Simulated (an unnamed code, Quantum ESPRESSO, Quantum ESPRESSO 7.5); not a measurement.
**1T-SiTe2, 1 layer: simulated STM images**

Aim: filled- and empty-state images of 1T-SiTe2, 1 layer in the Tersoff-Hamann picture.

Calculated with Quantum ESPRESSO 7.5; plane-wave DFT, LDA, GBRV ultrasoft pseudopotentials (geometry and cross-check by the unnamed code with PAW datasets; geometry under PBE).

### 1. Starting point

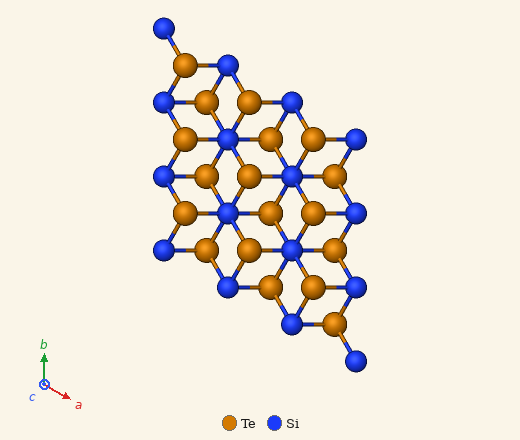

Start, viewed from above; tellurium orange, silicon blue. 3×3×1 cells are drawn. Some periodic images of atoms are drawn too.

The cell holds 3 atoms: 2 Te and 1 Si. Its edges and angles: a = 3.423 Å, b = 3.423 Å, c = 18.721 Å, α = 90.0°, β = 90.0°, γ = 120.0°. It derives from SiTe2. Vacuum lies along c.

This sheet is a model structure: its symmetry is held, and its stability is not tested here.

### 2. Geometry from the unnamed code

A relaxation in the unnamed code fixes the structure of this slab for the runs on it.

Contents of input.yaml:

```yaml
crystal:
  lattice:
    - [3.422597, 0.0, 0.0]
    - [-1.7112985, 2.9640559489, 0.0]
    - [0.0, 0.0, 18.7206452116]
  atoms:
    - { symbol: Te, position: [0.6666666667, 0.3333333333, 0.4273356986] }
    - { symbol: Si, position: [0.0, 0.0, 0.5] }
    - { symbol: Te, position: [0.3333333333, 0.6666666667, 0.5726643014] }
kpoints:
  mp_grid: { grid: [12, 12, 1] }
hamiltonian:
  xc: pbe
scf:
  occupations: { method: fermi_dirac, width: 0.05 }
  convergence: { dr2_threshold: 1.0e-08 }
relax:
  f_tol: 0.02
output:
  write_potential: true
  write_density: true
  volumetric_format: npy
```

The run is started by

```
> dft run input.yaml --threads 2 --pin off --max-ram 4096MiB --backend cpu --events-out ev --progress --plain --runs-dir out
```

Numbers of over 12 decimals in the logs are rounded to 6 here.

The log of the run:

```text
Engine: dft, aarch64-unknown-linux-gnu
Pseudopotentials: kind: paw
Pseudopotential: Te, paw, valence charge 16, recommended cutoff 420 eV (normal), Te.paw
Pseudopotential: Si, paw, valence charge 4, recommended cutoff 420 eV (normal), Si.paw
Functional definition: PBE
  parameter kappa = 0.804
  parameter beta = 0.066725
  exchange = pbe_x(kappa = kappa, mu = beta*pi^2/3)
  correlation = pbe_c(beta = beta)
Crystal: 3 atoms, lattice volume = 189.917 Å³
Basis set: ecut = 420 eV, 3687 PW (Γ), exchange–correlation on 48×48×256 points (8 copies of the dense FFT grid, shifted against one another)
Bands: 22, of which v1, the nominal top of the filled ones, is band 18 counted from 1 (17 counted from 0)
Symmetry: 12 space group operations
Space group: P-3m1 (ITA 164), of the structure as read, at distance tolerance 5.7e-5 Å
k-points: 19 of 144
Non-local potential: Te, projectors of the file, l = 0: 2, l = 1: 2, l = 2: 2, l = 3: 2
Non-local potential: Si, projectors of the file, l = 0: 2, l = 1: 2, l = 2: 2
PAW form: soft (Blöchl's): semilocal exchange-correlation on the pseudo side does not see the compensation charge
PAW one-centre angular grid: Te, 590 points (default); XC on 64 Gauss nodes
PAW one-centre angular grid: Si, 110 points (default); XC on 64 Gauss nodes
Initial density: superposition of atomic densities (neutral atoms: chi_scale 0, normalization atom), corrected by the library's trained network
Initial wavefunctions: pseudopotential atomic-orbital guess
Functional: x = pbe(κ = 0.804, μ = 0.219515), c = pbe(β = 0.066725)
SCF iter   1: F=—  HF=-14592.694495 eV  |F-HF|=—  |Δ(HF+E_count)|=         —  Δρ=2.16e-3  dr2=4.34e-2  ethr=1.77e-3  ⟨swp⟩=9.6  Hψ=2714  notcnv=0
preconditioner: auto → LDOS  [insulator: Δε(μ)=0.356 eV  Ē_g=9.995 eV  σ=0.050 eV  W_gap=0.56  n_scr=12 (ndim 8)  ℏωp=10.8 eV  f_vac=0.641  D(μ)=1.63/eV (n_scr^D=6)  ε∞_Penn≈2.2  β→1.0]
SCF iter   2: F=—  HF=-14592.694111 eV  |F-HF|=—  |Δ(HF+E_count)|=   3.85e-4  Δρ=2.18e-3  dr2=2.69e-2  ethr=1.21e-4  ⟨swp⟩=3.6  Hψ=1142  notcnv=0
SCF iter   3: F=—  HF=-14592.688583 eV  |F-HF|=—  |Δ(HF+E_count)|=   5.53e-3  Δρ=5.37e-4  dr2=6.31e-4  ethr=7.48e-5  ⟨swp⟩=2.3  Hψ=767  notcnv=0
SCF iter   4: F=—  HF=-14592.688475 eV  |F-HF|=—  |Δ(HF+E_count)|=   1.09e-4  Δρ=1.22e-4  dr2=2.97e-5  ethr=1.75e-6  ⟨swp⟩=2.9  Hψ=855  notcnv=0
SCF iter   5: F=—  HF=-14592.688508 eV  |F-HF|=—  |Δ(HF+E_count)|=   3.32e-5  Δρ=3.65e-5  dr2=2.89e-6  ethr=8.26e-8  ⟨swp⟩=3.4  Hψ=910  notcnv=0
SCF iter   6: F=—  HF=-14592.688516 eV  |F-HF|=—  |Δ(HF+E_count)|=   7.79e-6  Δρ=1.02e-5  dr2=1.99e-7  ethr=8.03e-9  ⟨swp⟩=3.0  Hψ=855  notcnv=0
SCF iter   7: F=—  HF=-14592.688516 eV  |F-HF|=—  |Δ(HF+E_count)|=   2.16e-7  Δρ=2.02e-6  dr2=1.27e-8  ethr=5.53e-10  ⟨swp⟩=2.1  Hψ=766  notcnv=0
SCF iter   8: F=-14592.688516 eV  HF=-14592.688516 eV  |F-HF|=4.98e-10  |Δ(HF+E_count)|=  7.71e-10  Δρ=2.34e-7  dr2=7.21e-11  ethr=2.78e-11  ⟨swp⟩=10.5  Hψ=2915  notcnv=0
SCF 1 converged in 8 iterations: F = -14592.688516 eV  dr2 = 7.21e-11
  greatest PAW one-centre occupation: 0.998 electrons in one spin orbital (limit 2), on the Te atom at site 2 (counted from 0), in its partial waves of l = 2
relax step   1: F+E_penalty+E_count = -14592.68851600 eV  Δ(F+E_penalty+E_count) = +0.000e0 eV  max|allowed force component| = 6.272e0 eV/Å  Δτ_max = 0.0000 Å  (8 SCF iters, accepted)
Initial density: handed on by an earlier stage of this run
Initial wavefunctions: those handed on with the density
iter 1 solved again at ethr=2.19e-4 eV; its pass at ethr=3.10e-3 eV (dr2=7.89e-2 eV) is discarded
SCF iter   1: F=—  HF=-14594.341238 eV  |F-HF|=—  |Δ(HF+E_count)|=         —  Δρ=6.53e-3  dr2=7.94e-2  ethr=2.19e-4  ⟨swp⟩=1.8  Hψ=2376  notcnv=0
preconditioner: auto → LDOS  [metal: Δε(μ)=0.039 eV  Ē_g=9.455 eV  σ=0.050 eV  W_gap=0.19  n_scr=12 (ndim 8)  ℏωp=10.8 eV  f_vac=0.617  D(μ)=1.71/eV (n_scr^D=6)  β→1.0]
SCF iter   2: F=—  HF=-14594.322366 eV  |F-HF|=—  |Δ(HF+E_count)|=   1.89e-2  Δρ=2.35e-3  dr2=1.53e-2  ethr=2.19e-4  ⟨swp⟩=3.9  Hψ=947  notcnv=0
SCF iter   3: F=—  HF=-14594.320860 eV  |F-HF|=—  |Δ(HF+E_count)|=   1.51e-3  Δρ=1.29e-3  dr2=4.18e-3  ethr=4.24e-5  ⟨swp⟩=2.3  Hψ=842  notcnv=0
SCF iter   4: F=—  HF=-14594.319617 eV  |F-HF|=—  |Δ(HF+E_count)|=   1.24e-3  Δρ=3.62e-4  dr2=3.01e-4  ethr=1.16e-5  ⟨swp⟩=2.4  Hψ=867  notcnv=0
SCF iter   5: F=—  HF=-14594.319532 eV  |F-HF|=—  |Δ(HF+E_count)|=   8.50e-5  Δρ=1.15e-4  dr2=3.12e-5  ethr=8.37e-7  ⟨swp⟩=2.8  Hψ=807  notcnv=0
SCF iter   6: F=—  HF=-14594.319538 eV  |F-HF|=—  |Δ(HF+E_count)|=   6.19e-6  Δρ=2.52e-5  dr2=1.31e-6  ethr=8.66e-8  ⟨swp⟩=2.0  Hψ=571  notcnv=0
SCF iter   7: F=—  HF=-14594.319540 eV  |F-HF|=—  |Δ(HF+E_count)|=   1.94e-6  Δρ=4.81e-6  dr2=4.10e-8  ethr=3.64e-9  ⟨swp⟩=2.0  Hψ=763  notcnv=0
SCF iter   8: F=-14594.319540 eV  HF=-14594.319540 eV  |F-HF|=1.26e-9  |Δ(HF+E_count)|=   3.34e-8  Δρ=1.04e-6  dr2=2.50e-9  ethr=2.78e-11  ⟨swp⟩=10.0  Hψ=2819  notcnv=0
SCF 2 converged in 8 iterations: F = -14594.319540 eV  dr2 = 2.50e-9
relax step   2: F+E_penalty+E_count = -14594.31953978 eV  Δ(F+E_penalty+E_count) = -1.631e0 eV  max|allowed force component| = 2.293e0 eV/Å  Δτ_max = 0.1950 Å  (8 SCF iters, accepted)
SCF iter   1: F=—  HF=-14594.711786 eV  |F-HF|=—  |Δ(HF+E_count)|=         —  Δρ=4.19e-3  dr2=4.60e-2  ethr=1.06e-3  ⟨swp⟩=5.6  Hψ=1627  notcnv=0
preconditioner: auto → LDOS  [metal: Δε(μ)=0.047 eV  Ē_g=8.986 eV  σ=0.050 eV  W_gap=0.23  n_scr=12 (ndim 8)  ℏωp=10.8 eV  f_vac=0.604  D(μ)=2.35/eV (n_scr^D=8)  β→1.0]
SCF iter   2: F=—  HF=-14594.705310 eV  |F-HF|=—  |Δ(HF+E_count)|=   6.48e-3  Δρ=1.11e-3  dr2=3.05e-3  ethr=1.28e-4  ⟨swp⟩=2.9  Hψ=783  notcnv=0
SCF iter   3: F=—  HF=-14594.705472 eV  |F-HF|=—  |Δ(HF+E_count)|=   1.61e-4  Δρ=5.19e-4  dr2=1.43e-3  ethr=8.47e-6  ⟨swp⟩=2.0  Hψ=817  notcnv=0
SCF iter   4: F=—  HF=-14594.705148 eV  |F-HF|=—  |Δ(HF+E_count)|=   3.24e-4  Δρ=2.16e-4  dr2=8.57e-5  ethr=3.96e-6  ⟨swp⟩=2.0  Hψ=787  notcnv=0
SCF iter   5: F=—  HF=-14594.705146 eV  |F-HF|=—  |Δ(HF+E_count)|=   2.50e-6  Δρ=6.21e-5  dr2=2.23e-5  ethr=2.38e-7  ⟨swp⟩=2.5  Hψ=791  notcnv=0
SCF iter   6: F=—  HF=-14594.705146 eV  |F-HF|=—  |Δ(HF+E_count)|=   6.29e-7  Δρ=1.22e-5  dr2=5.75e-7  ethr=6.20e-8  ⟨swp⟩=3.0  Hψ=859  notcnv=0
SCF iter   7: F=—  HF=-14594.705146 eV  |F-HF|=—  |Δ(HF+E_count)|=   4.07e-7  Δρ=2.80e-6  dr2=3.53e-8  ethr=1.60e-9  ⟨swp⟩=3.0  Hψ=823  notcnv=0
SCF iter   8: F=-14594.705146 eV  HF=-14594.705146 eV  |F-HF|=1.41e-9  |Δ(HF+E_count)|=   4.01e-8  Δρ=5.03e-7  dr2=8.53e-10  ethr=2.78e-11  ⟨swp⟩=9.7  Hψ=2678  notcnv=0
SCF 3 converged in 8 iterations: F = -14594.705146 eV  dr2 = 8.53e-10
relax step   3: F+E_penalty+E_count = -14594.70514591 eV  Δ(F+E_penalty+E_count) = -3.856e-1 eV  max|allowed force component| = 8.635e-1 eV/Å  Δτ_max = 0.1353 Å  (8 SCF iters, accepted)
[...]
relax step   4: F+E_penalty+E_count = -14594.80270615 eV  Δ(F+E_penalty+E_count) = -9.756e-2 eV  max|allowed force component| = 1.790e-1 eV/Å  Δτ_max = 0.1013 Å  (8 SCF iters, accepted)
SCF iter   1: F=—  HF=-14594.808996 eV  |F-HF|=—  |Δ(HF+E_count)|=         —  Δρ=9.18e-4  dr2=2.17e-3  ethr=1.46e-4  ⟨swp⟩=4.3  Hψ=1191  notcnv=0
preconditioner: auto → LDOS  [metal: Δε(μ)=0.023 eV  Ē_g=8.566 eV  σ=0.050 eV  W_gap=0.11  n_scr=12 (ndim 8)  ℏωp=10.8 eV  f_vac=0.592  D(μ)=3.08/eV (n_scr^D=10)  β→1.0]
SCF iter   2: F=—  HF=-14594.808736 eV  |F-HF|=—  |Δ(HF+E_count)|=   2.60e-4  Δρ=2.33e-4  dr2=2.40e-4  ethr=6.02e-6  ⟨swp⟩=2.1  Hψ=699  notcnv=0
SCF iter   3: F=—  HF=-14594.808744 eV  |F-HF|=—  |Δ(HF+E_count)|=   8.17e-6  Δρ=1.16e-4  dr2=6.34e-5  ethr=6.67e-7  ⟨swp⟩=2.0  Hψ=725  notcnv=0
SCF iter   4: F=—  HF=-14594.808755 eV  |F-HF|=—  |Δ(HF+E_count)|=   1.13e-5  Δρ=5.16e-5  dr2=4.78e-6  ethr=1.76e-7  ⟨swp⟩=2.0  Hψ=779  notcnv=0
SCF iter   5: F=—  HF=-14594.808754 eV  |F-HF|=—  |Δ(HF+E_count)|=   1.64e-6  Δρ=1.07e-5  dr2=6.00e-7  ethr=1.33e-8  ⟨swp⟩=2.0  Hψ=777  notcnv=0
SCF iter   6: F=—  HF=-14594.808754 eV  |F-HF|=—  |Δ(HF+E_count)|=   6.53e-8  Δρ=2.00e-6  dr2=1.47e-8  ethr=1.67e-9  ⟨swp⟩=3.0  Hψ=866  notcnv=0
SCF iter   7: F=-14594.808754 eV  HF=-14594.808754 eV  |F-HF|=2.61e-9  |Δ(HF+E_count)|=   3.88e-8  Δρ=4.22e-7  dr2=1.26e-9  ethr=2.78e-11  ⟨swp⟩=9.1  Hψ=2378  notcnv=0
SCF 5 converged in 7 iterations: F = -14594.808754 eV  dr2 = 1.26e-9
relax step   5: F+E_penalty+E_count = -14594.80875393 eV  Δ(F+E_penalty+E_count) = -6.048e-3 eV  max|allowed force component| = 3.240e-4 eV/Å  Δτ_max = 0.0347 Å  (7 SCF iters, accepted)
NSCF: frozen V_eff on 19 k-points
the band table was solved once a step of the walk had ended and its energy, with any forces and stress, was formed, with the checks that follow a solve (2487 applications of the Hamiltonian). They found nothing against the state; the energy, forces and stress were not computed again (output.eigenvalues in the input reference)
SCF converged after 7 iterations
Free energy (F): -14594.808754 eV
Harris-Foulkes:  -14594.808754 eV  (|F-HF|=2.61e-9)
Internal energy: -14594.786001 eV  (E = F + TS)
E sigma→0 (E₀):  -14594.797377 eV
Entropy (-TS):   -0.022753 eV (-7.584 meV/atom)
Fermi energy:    1.727420 eV
--- Per-component energies (eV) ---
  E_band       = -774.844695
  E_kinetic    = 405.913684
  E_local      = -18407.635857  (includes V_loc(G=0)·N_el)
  E_nonlocal   = -594.352480
  E_hartree    = 9420.585971
  E_xc         = -306.100723
  E_vxc        = -258.078928  (∫ρ·V_xc dr)
  E_paw        = -9836.970041  (= ΣΔE_a)
  E_vpaw       = -761.866617  (= ΣTr[D̂ρ^β])
  E_aug_tail   = -0.000362  (compensation charges beyond the density's cutoff)
  E_ewald      = 4723.773806
  E_smearing   = -0.022753  (= −TS)
  E_closure    = 0.000000  (closes the sum)
  Σ components = -14594.808754   (vs F -14594.808754, Δ=0.00e0)
--- Forces (eV/Å), atoms counted from 1 ---
  atom   1  Te     0.00000000     0.00000000    -0.00032397
  atom   2  Si     0.00000000     0.00000000     0.00000000
  atom   3  Te    -0.00000000     0.00000000     0.00032397
  max |Σ_I F_I| component: 0.00e0 eV/Å
--- Band table (eV; the first three rows and the last of 19) ---
  k-point 0: bands = [... 14 lower, 2.4931, 2.4931, 2.9781, 2.9781, 3.0312, 5.1648, 5.5963, 5.7665]
  k-point 1: bands = [... 14 lower, 1.2750, 2.0074, 2.2388, 3.0333, 3.3037, 5.1865, 5.3179, 5.8083]
  k-point 2: bands = [... 14 lower, -0.6052, 0.6906, 1.2664, 2.7172, 3.4040, 4.3527, 5.6052, 6.1540]
  k-point 18: bands = [... 14 lower, -3.5177, -3.5177, -0.7822, -0.7822, 0.9588, 4.4639, 4.4639, 5.1037]
--- Relaxed structure (5 steps of the walk, 5 accepted, 0 SCFs on fresh bases) ---
  F+E_penalty+E_count = -14594.80875393 eV   max|allowed force component| = 3.240e-4 eV/Å
  atoms:
    - { symbol: Te, position: [0.666667, 0.333333, 0.402428] }
    - { symbol: Si, position: [0, 0, 0.500000] }
    - { symbol: Te, position: [0.333333, 0.666667, 0.597572] }
```

It took 8 s on 2 threads of Arm Neoverse V2, shared host; peak memory 0.44 GiB.

Relaxation path:

```
step  energy less that of the first step (eV)  largest force component (eV/Å)
   1                                   0.0000                          6.2715
   2                                  -1.6310                          2.2930
   3                                  -2.0166                          0.8635
   4                                  -2.1142                          0.1790
   5                                  -2.1202                          0.0003
```

Forces are held to the 12 operations that the run works with; a distortion that breaks them can't arise in this run.

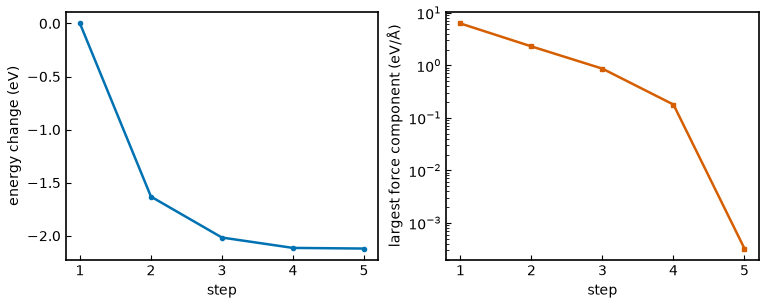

Energy and largest force along the relaxation.

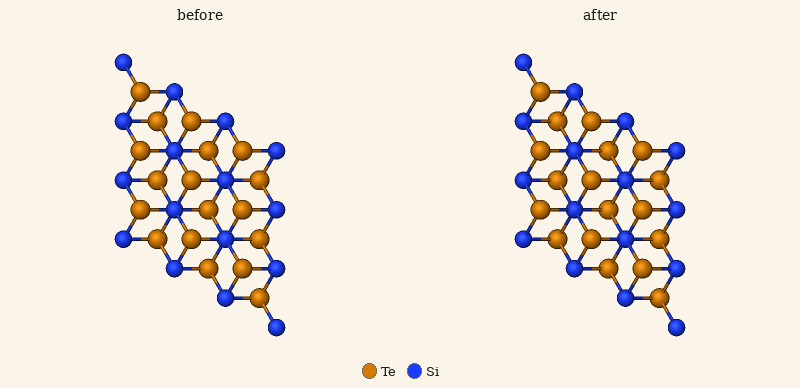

The structure before and after the relaxation, drawn at the same scale.

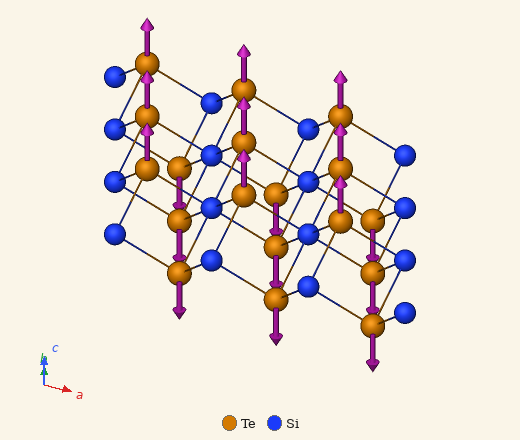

Displacements in the relaxation, exaggerated; the longest in the cell stands for 0.47 Å. 3×3×1 cells are drawn. Some periodic images of atoms are drawn too.

The atoms that moved most (Å):

```csv
atom,dx,dy,dz,length
Te1,0.000,0.000,-0.466,0.466
Te3,0.000,0.000,0.466,0.466
```

Final coordinates:

```cif
data_structure
_symmetry_space_group_name_H-M 'P 1'
_symmetry_Int_Tables_number 1
_cell_length_a 3.4226
_cell_length_b 3.4226
_cell_length_c 18.7206
_cell_angle_alpha 90.000
_cell_angle_beta 90.000
_cell_angle_gamma 120.000
_cell_volume 189.92
loop_
_atom_site_label
_atom_site_type_symbol
_atom_site_fract_x
_atom_site_fract_y
_atom_site_fract_z
_atom_site_occupancy
Te1 Te 0.66667 0.33333 0.40243 1
Si2 Si 0.00000 0.00000 0.50000 1
Te3 Te 0.33333 0.66667 0.59757 1
```

The relaxation lowers the energy by 707 meV an atom.

Read from the output:

| Item | Value |
| --- | --- |
| free energy | -14594.8088 eV |
| energy at zero smearing | -14594.7974 eV |
| smearing term TS | 0.02275 eV |
| Fermi energy | 1.727 eV |
| symmetry operations | 12 |

(Continued in part 2 of 4.)

[Logs are printed without paths, hosts, clocks, repeated set-up lines and the standing remarks that a program may print on its own settings, such as how far it seeks lower states.]

[Hosts, paths, dates, database ids (printed as entryN), source tags and the programs' standing remarks are cut or masked in the printed files.]

[Maps of the electrostatic potential energy from the unnamed code leave out the sawtooth potential of an applied field or a dipole correction, so their vacuum need not be flat; planar profiles and work functions include it.]
